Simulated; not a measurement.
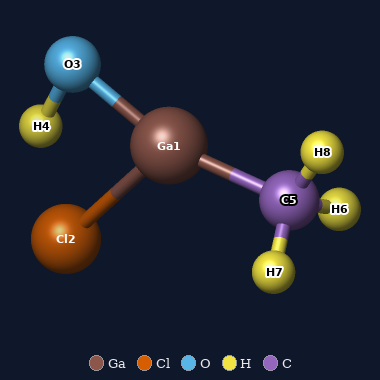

The system is the reacting system CH₄ClGaO (fragments CH₄ClGaO where the first distance is long, CH₃GaO + ClH where the second is long); the picture shows the reference structure. The first coordinate is: distance Cl2–H4 (bond that forms); the second: distance Ga1–Cl2 (bond that breaks). Relaxed at each point: all other coordinates. The grid has 13 × 13 points. Points are written as (first, second). Energies are in kJ/mol, from the lowest grid point. The reference is spin-restricted, so regions where a bond is pulled apart into radicals lie too high. Method: RKS PBE-D4/def2-SVP.

Its coordinates:

| atom | x (Å) | y (Å) | z (Å) |
| --- | --- | --- | --- |
| Ga | 0.3603 | -0.3550 | -0.2595 |
| Cl | -0.9025 | -2.3801 | 0.8086 |
| O | 1.2978 | -1.6853 | -0.9109 |
| H | 0.4943 | -2.4213 | -0.2590 |
| C | -0.2240 | 1.4598 | 0.0992 |
| H | -0.1492 | 1.6412 | 1.1884 |
| H | -1.2808 | 1.5553 | -0.2154 |
| H | 0.4040 | 2.1854 | -0.4513 |

Range: distance Cl2–H4 (bond that forms) from 1.197 to 2.997 Å; distance Ga1–Cl2 (bond that breaks) from 2.016 to 3.516 Å.

Q: Predict the map.

A: The lowest grid point is at (2.997 Å, 2.176 Å). It lies at the edge of the scanned range, so the true minimum may lie outside. The highest grid point, (1.197 Å, 2.016 Å), lies 423 kJ/mol above the lowest.

```
second ↓, first →  1.197  1.278  1.389  1.515  1.653  1.800  1.954  2.115  2.281  2.453  2.630  2.811  2.997
            3.516    270    243    235    238    244    247    250    252    254    257    259    262    263
            3.361    269    242    231    232    233    232    231    231    232    233    234    236    237
            3.210    268    240    228    224    220    215    210    208    207    207    207    208    208
            3.063    268    239    224    215    205    196    188    183    180    179    178    178    177
            2.920    269    239    220    205    189    175    164    157    152    149    148    146    145
            2.781    271    240    216    194    172    153    139    129    123    119    116    114    112
            2.647    276    242    213    183    155    132    115    103     94     89     85     82     79
            2.518    285    248    211    174    140    113     93     78     68     61     56     52     49
            2.396    299    257    213    169    129     98     75     58     46     38     31     27     24
            2.281    319    273    221    170    125     91     65     46     32     22     15     10      6
            2.176    348    297    237    180    131     93     64     44     29     18     10      4      0
            2.083    386    329    263    200    148    107     76     54     38     26     17     11      7
            2.016    423    362    291    225    170    127     95     71     54     42     32     26     22
```

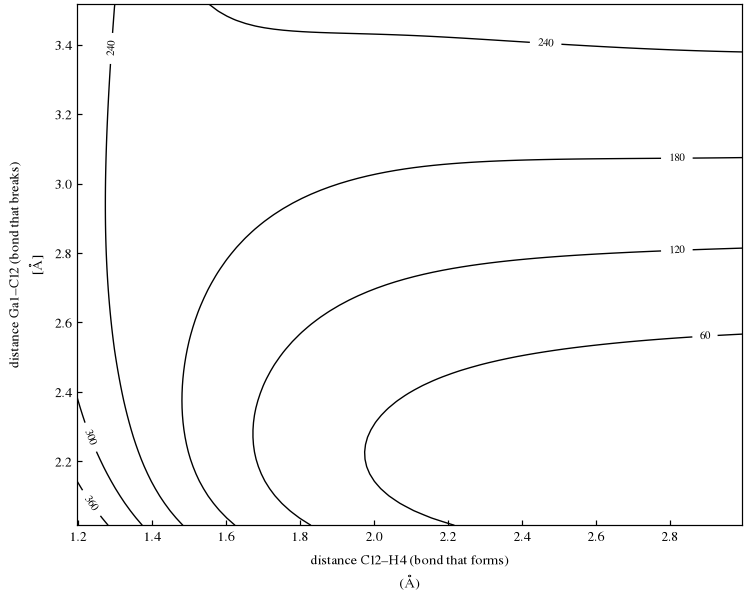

In the figure: contour lines labelled in kJ/mol. Between grid points the surface is interpolated.

The whole map (169 points run) took 18 min on 1 thread of Intel(R) Xeon(R) 6975P-C (Granite Rapids), with other jobs on the host.
